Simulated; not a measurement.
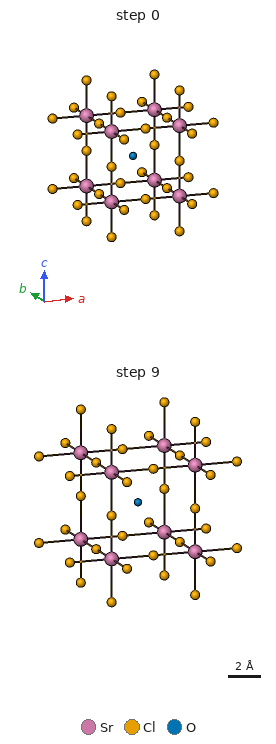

The structure of a crystal of SrCl3O (a generated structure, set up in Pm-3m) (coarse preliminary run) before (top) and after (bottom) a relaxation, at one scale.

A ball-and-stick model of the cell of the calculation, seen slightly off an axis.

Theory: DFT PBE, scalar-relativistic, plane waves, PAW.

Input file:
```yaml
crystal:
  lattice:
    - [4.66765352, 0.0, 0.0]
    - [0.0, 4.66765352, 0.0]
    - [0.0, 0.0, 4.66765352]
  atoms:
    - { symbol: Sr, position: [0.0, 0.0, 0.0] }
    - { symbol: Cl, position: [0.5, 0.0, 0.0] }
    - { symbol: Cl, position: [0.0, 0.5, 0.0] }
    - { symbol: Cl, position: [0.0, 0.0, 0.5] }
    - { symbol: O, position: [0.5, 0.5, 0.5], spin: 1.0 }
basis:
  ecutwfc: 420
kpoints:
  mp_grid: { grid: [4, 4, 4] }
hamiltonian:
  xc: pbe
scf:
  occupations: { method: gaussian, width: 0.1 }
  lower_state_search: "off"
output:
  forces: true
  stress: true
  eigenvalues: true
  populations: true
magnetization:
  spin_polarized: true
relax:
  adjacent_minimum: "off"
  f_tol: 0.04
  max_steps: 70
  cell: { stress_tol: 0.4 }
```

Run as
```bash
dft run input.yaml --threads 1 --pin off --max-ram 2048MiB --backend cpu --events-out ev --progress --plain --runs-dir out
```

> Summarise the run.

The atoms keep their places relative to the cell (all moves are under 0.005 Å). The volume changes by +85.8 %, with a = b = c 4.668 → 5.739 Å (+22.9 %). Near-neighbour distances that change, for instance: Sr1–Cl2 2.334 → 2.869 Å. The space group stays Pm-3m (No. 221). After 7 accepted moves (9 points after the start) the energy has fallen by 5.789 eV per cell of the calculation. All forces vanish by symmetry, so only the cell relaxes. Pressure: 34.87 GPa at the start and −0.08 GPa at the end. The SCF was repeated twice at an unchanged geometry on a basis and grid sized afresh for the cell, which shifted the energy by 0.457 eV per cell of the calculation at most. The run may lie on a higher electronic state than the lowest, so the end point isn't shown to be the ground-state structure.

Timing: the PBE cell relaxation behind this (5 atoms in its input) took 49 s of wall time on one thread of Arm Neoverse V2, with a peak memory of 0.44 GiB. The host was shared, so the time is rough. The program was a development build.
